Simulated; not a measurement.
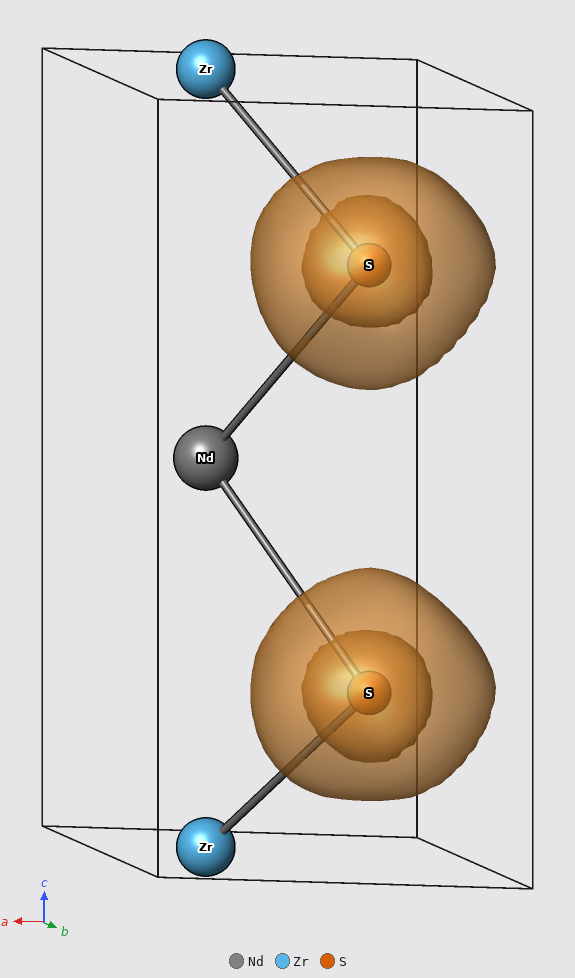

Figure. NdZrS$_{2}$. Isosurface of the ELF at 0.75 (orange), seen at an oblique angle. Core shells and regions of very low density are left out. Sticks mark near contacts.

Space group P-6m2; a generated structure, not necessarily the stable one; changed on purpose from its base cell (volume × 0.91, shape and atoms relaxed); computed pressure about 11 GPa in this cell; computed without spin polarisation; no Hubbard U on the f states and no spin–orbit coupling.

Method: DFT PBE, scalar-relativistic, plane waves, PAW; 4f electrons in the core of a trivalent norm-conserving potential.

```
CELL_PARAMETERS angstrom
3.49546 0.00000 0.00000
-1.74773 3.02716 0.00000
0.00000 0.00000 7.15831
ATOMIC_POSITIONS crystal
Nd 0.66667 0.33333 0.50000
Zr 0.66667 0.33333 0.00000
S 0.33333 0.66667 0.22508
S 0.33333 0.66667 0.77492
```

Identify the bonds, lone pairs and shells in this picture.

Answer. The surface consists of two regions wrapped around S (the valence shell of each), counted in one cell of 4 atoms. Regions shared between cells count once.

Values along some short contacts:
Zr–S (2.58 Å): the ELF peaks at about 0.85 in the valence shell of S, 0.8 Å from its nucleus, and is about 0.30 at the midpoint (no shared electron pair shows on this line). Nd–S (2.82 Å): the ELF peaks at about 0.85 in the valence shell of S, 0.8 Å from its nucleus, and drops to about 0.15 between the two atoms; no shared electron pair shows on this line.

The PBE fixed-volume relaxation behind this (4 atoms in its input) needed 2 min of wall time on one thread of Arm Neoverse V1, with a peak memory of 0.49 GiB. The command was `dft run input.yaml --threads 1 --pin off --max-ram 2816MiB --backend cpu --events-out ev --progress --plain --runs-dir out`. The host was shared with other jobs. The program was a development build.
